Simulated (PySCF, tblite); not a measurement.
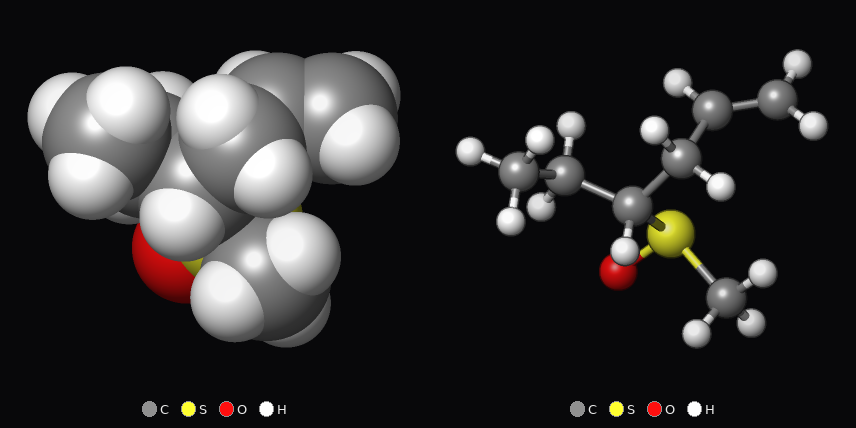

The same structure drawn twice, from different directions.

The computed structure is the end point of a GFN2-xTB optimisation. A GFN2-xTB frequency run at this geometry shows a minimum.

Which formula does it have?

Answer. C7H14OS, 23 atoms: 7 carbon, 14 hydrogen, 1 oxygen and 1 sulfur.

Describe its rings.

Answer. It has no ring.

How many bonds of each kind are drawn?

Answer. 14 C–H, 5 C–C, 2 C–S, 1 O–S.

Name some functional groups or characteristic bonds that it holds.

Answer. Among them: alkene, sulfoxide.

Write the SMILES.

Answer. C=CC[C@@H](CC)[S@@](C)=O

The parts below concern this one geometry. Atoms keep their numbers from picture to picture.

**Shape**

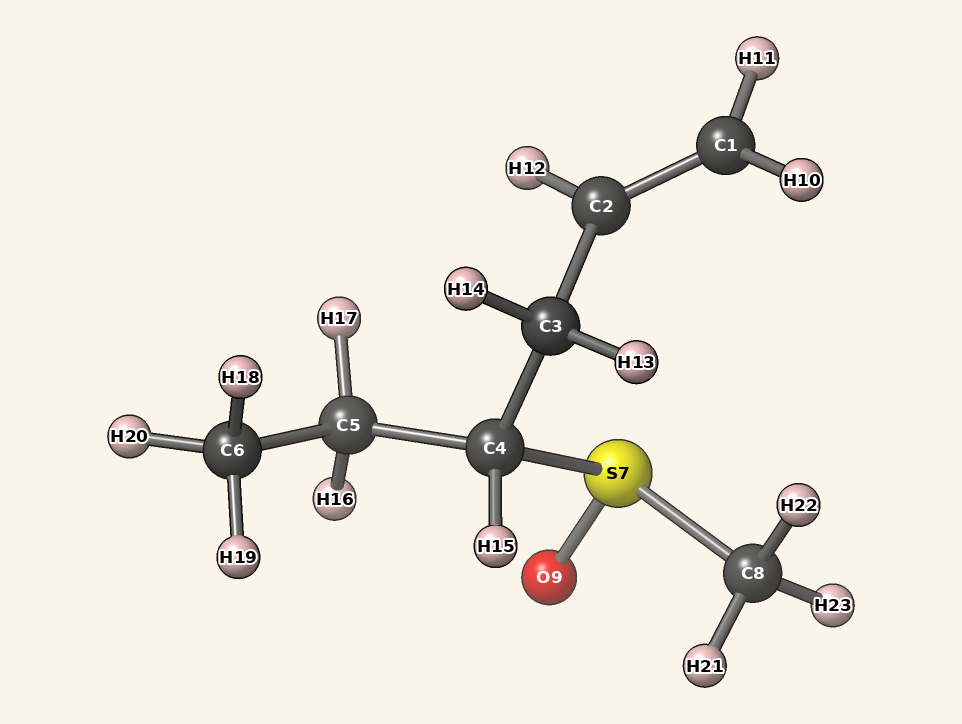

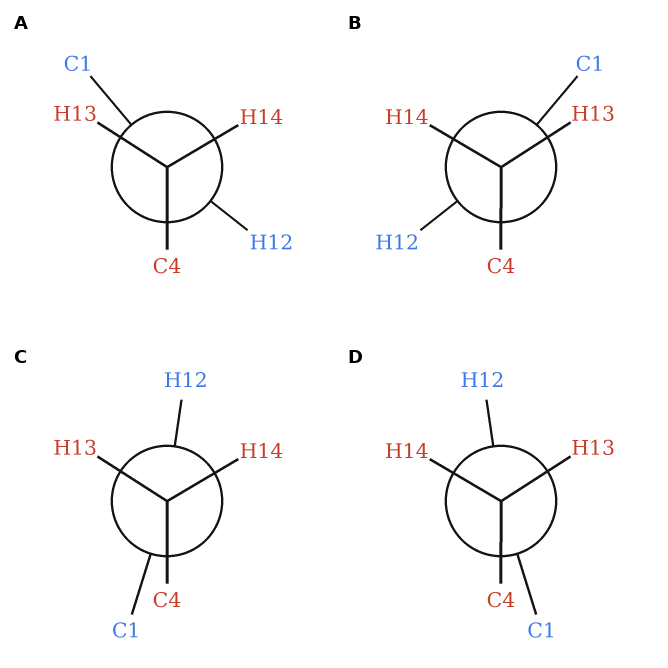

Atoms fade into the background with distance from the viewer. Bonds that would overlap in a projection are set slightly apart. A GFN2-xTB frequency run at this geometry shows a minimum.

Which Newman projection shows the view along C3–C2, with C3 in front?

Answer. B. The torsion angle C4–C3–C2–C1 is −129°, anticlinal.

**NMR shielding**

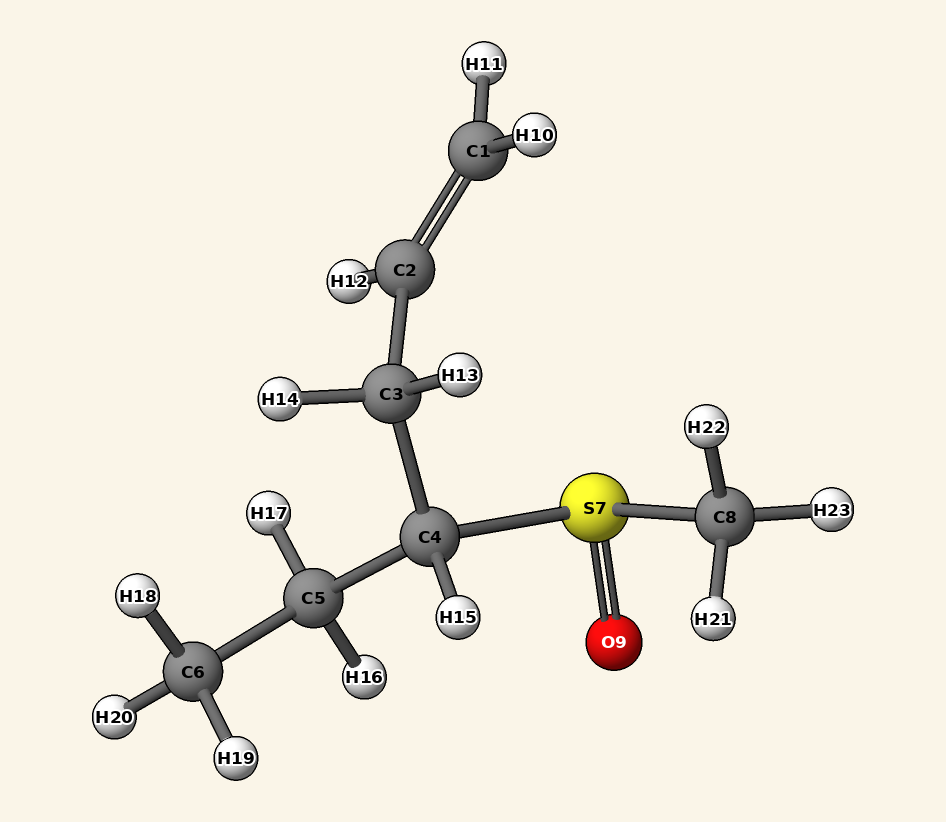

The questions are on isotropic NMR shieldings of the H atoms. A GFN2-xTB frequency run at this geometry shows a minimum. Method: GIAO PBE0/pcSseg-1 NMR shielding, non-relativistic, gas phase (PySCF 2.14.0).

Give the isotropic NMR shieldings of the H atoms atom by atom.

| atom | σ (ppm) |
| --- | --- |
| H10 | 26.50 |
| H11 | 26.47 |
| H12 | 25.70 |
| H13 | 29.62 |
| H14 | 28.99 |
| H15 | 29.74 |
| H16 | 29.18 |
| H17 | 30.56 |
| H18 | 30.52 |
| H19 | 30.95 |
| H20 | 30.23 |
| H21 | 29.79 |
| H22 | 29.39 |
| H23 | 29.19 |

**Charges**

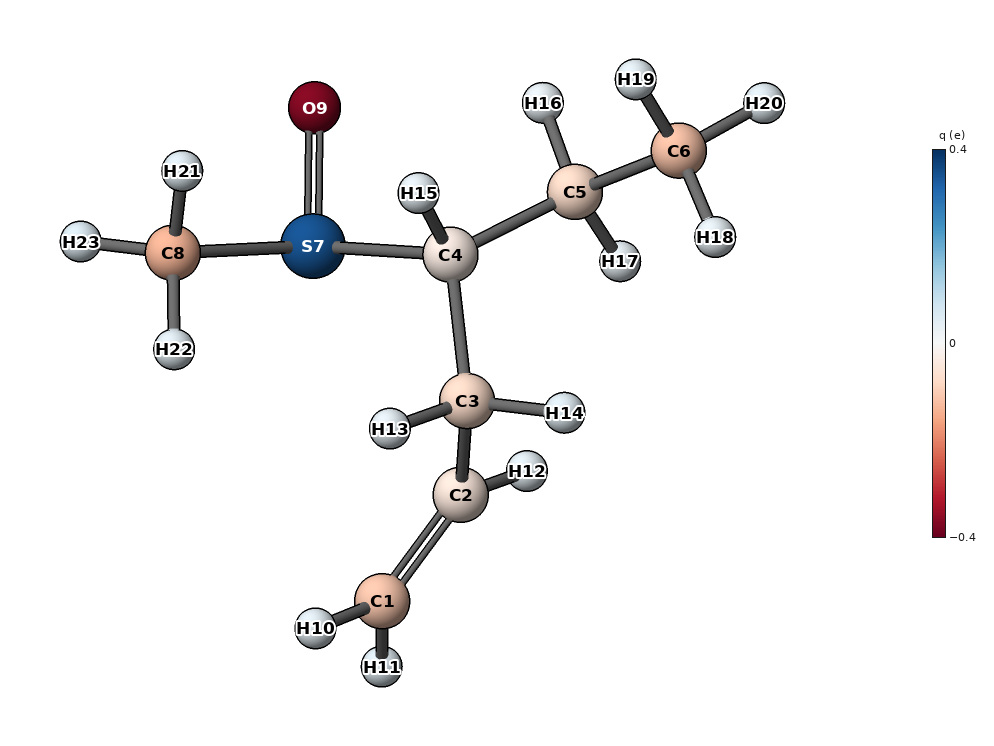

Atoms are coloured by their Hirshfeld charges. A GFN2-xTB frequency run at this geometry shows a minimum. Method: PBE0/pcSseg-1, gas phase (PySCF 2.14.0).

Give the Hirshfeld charges atom by atom.

| atom | value (e) |
| --- | --- |
| C1 | −0.11 |
| C2 | −0.04 |
| C3 | −0.07 |
| C4 | −0.03 |
| C5 | −0.07 |
| C6 | −0.11 |
| S7 | 0.34 |
| C8 | −0.13 |
| O9 | −0.36 |
| H10 | 0.04 |
| H11 | 0.05 |
| H12 | 0.04 |
| H13 | 0.04 |
| H14 | 0.05 |
| H15 | 0.04 |
| H16 | 0.03 |
| H17 | 0.04 |
| H18 | 0.04 |
| H19 | 0.04 |
| H20 | 0.05 |
| H21 | 0.05 |
| H22 | 0.04 |
| H23 | 0.05 |

**Electronic properties**

A GFN2-xTB frequency run at this geometry shows a minimum. Level of theory: PBE0/pcSseg-1, gas phase (PySCF 2.14.0).

Estimate the dipole moment.

Answer. 3.55 D.

What is the HOMO energy (Kohn–Sham orbital)?

Answer. −6.31 eV.

What is the HOMO–LUMO gap?

Answer. 6.32 eV.

Wall times with 23 atoms in the input: PBE0/pcSseg-1 NMR shielding in PySCF, 1.8 min, on one thread of Intel Xeon at 2.5 GHz. The times give a sense of scale. The hosts were shared with other jobs, which can slow a run.
